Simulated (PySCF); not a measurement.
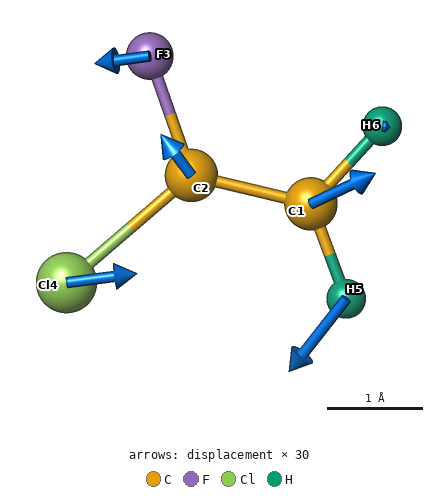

A relaxation of C2H2ClF. The starting structure is drawn; blue arrows show the displacements, 30 times their true length. The two geometries are superimposed by the best rigid fit.

The picture is a ball-and-stick view, seen at a tilt.

The start comes from GFN2-xTB. Its atoms were then displaced at random by about 0.01 Å.

Method: PySCF 2.14.0, density-fitted response routines, PBE0-D3(BJ)/def2-SVP geometry optimisation, gas phase. 

Question: Describe the change and its energy.

Answer: H5 moves most after the best rigid fit: 0.034 Å. Largest moves by element: H 0.034 Å, C 0.027 Å, Cl 0.025 Å, F 0.021 Å. Some distances before and after: C1–C2 1.293 → 1.327 Å, C1–H6 1.113 → 1.091 Å, C1–H5 1.067 → 1.088 Å, C2–Cl4 1.737 → 1.718 Å. Bond angles that change, for instance: H5–C1–H6 117.1° → 120.3°, C2–C1–H5 123.7° → 120.7°. After 7 geometry steps the energy has fallen by 6.84 kJ/mol. Cost: 9.7 s on 1 thread of Arm Neoverse V1, with other jobs on the host.
